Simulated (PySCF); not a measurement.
# C3H6Cl3FGe: what the fields show

```xyz
14

F    -2.6291   -0.8671   -0.1566
Ge   -1.1054   -0.9751   -0.9950
C     0.2102   -0.1921    0.3316
Cl    0.3943   -1.4675    1.5676
C     1.5507    0.0832   -0.3025
Cl    2.7465    0.6603    0.8931
C    -0.3915    1.0295    0.9862
Cl   -1.0020    2.0566   -0.3186
H    -1.3706   -0.2560   -2.2915
H    -0.9133   -2.4623   -1.1029
H     1.4536    0.8633   -1.0593
H     1.9638   -0.8218   -0.7483
H     0.3375    1.5943    1.5686
H    -1.2454    0.7543    1.6055
```

Geometry: GFN2-xTB.

The calculation used PySCF 2.14.0, CAM-B3LYP/def2-SVPD, SCF density, gas phase.

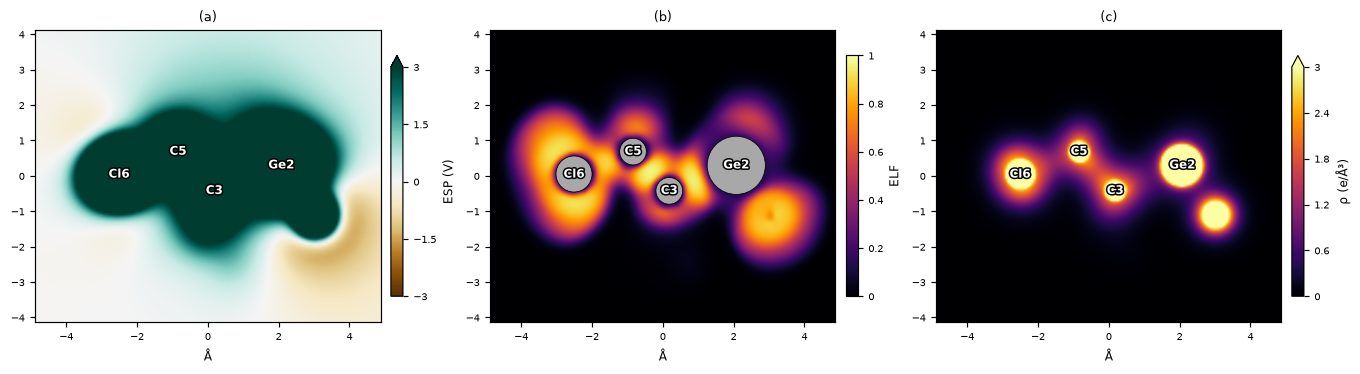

Figure 1. (a) molecular electrostatic potential; (b) ELF; (c) electron density on the plane of atoms Ge2, C3 and C5. Grey discs cover the atomic cores in the ELF map.

### Interpret the plot.

The plane passes through Ge, C and Cl nuclei. C–C (1.51 Å): the density is about 1.7 e/Å³ at the midpoint; the ELF peaks at about 0.95 between the atoms: a covalent bond. C–Cl (1.79 Å): ρ is about 1.3 e/Å³ halfway; the ELF peaks at about 0.90 between the atoms; a covalent bond. C–Ge (2.03 Å): the density is about 0.82 e/Å³ at the midpoint; the ELF peaks at about 0.95 in the valence shell of C, 0.7 Å from its nucleus, and is about 0.75 at the midpoint. The ELF also peaks beside F1 and Cl6, away from the bonds: lone-pair regions. In this plane, outside the dense part of the molecule, the potential is most negative (−1.4 V) near F1, which lies off the plane.

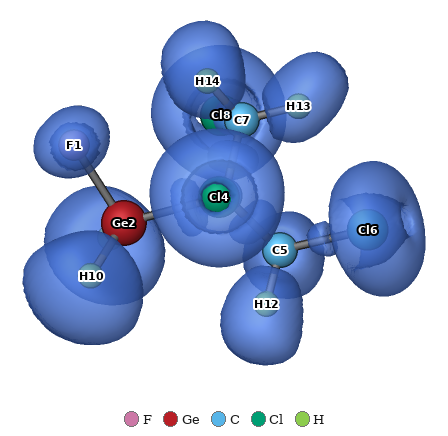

Figure 2. Isosurface of the electron localisation function at 0.8 (blue), seen across its widest extent. Only the valence region is drawn (cores and ρ < 0.01 e/Å³ removed).

### Identify the bonds, lone pairs and shells in this picture.

At this value the surface marks out two regions between bonded C–C atoms (shared pairs), three regions between bonded C–Cl atoms (shared pairs), six regions around hydrogen nuclei, one lobe of the valence shell of C pointing towards Ge (polar bonds), three rings or bowls of non-bonding electrons around Cl and one region wrapped around F (its valence shell).


 Ge–F (1.74 Å): the ELF peaks at about 0.80 in the valence shell of F, 0.5 Å from its nucleus, and is about 0.20 at the midpoint.

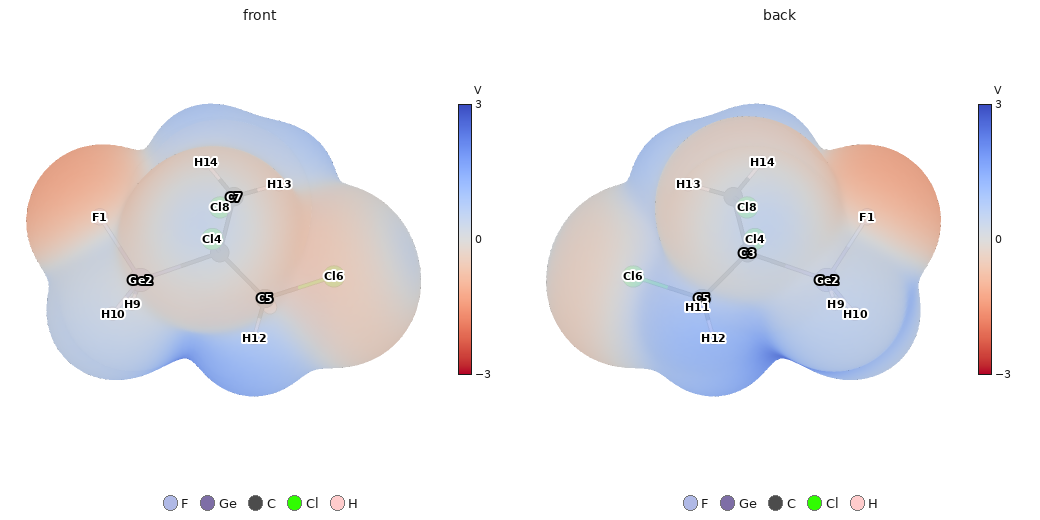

Figure 3. The molecular electrostatic potential painted on the density surface at 0.001 e/bohr³, seen from the front and from behind; red is negative and blue positive.

### Which sites attract a positive test charge, and which a negative one?

A positive charge is drawn to the negative regions and a negative charge to the positive ones. The most negative region (about −1.2 V) lies over F1, the most positive (about +2.0 V) over Ge2. Cl4 shows a σ-hole: about +0.3 V at the tip opposite its bond, against about −0.2 V on its flanks. Cl6 shows a σ-hole: about +0.3 V at the tip opposite its bond, against about −0.2 V on its flanks. Cl8 shows a σ-hole: about +0.5 V at the tip opposite its bond, against about −0.1 V on its flanks.

The TDDFT CAM-B3LYP/def2-SVPD run behind this (14 atoms in its input) took 3 min (wall time) on one thread of Arm Neoverse N1, with a peak memory of 1.2 GiB. The host was shared, so the time is rough.
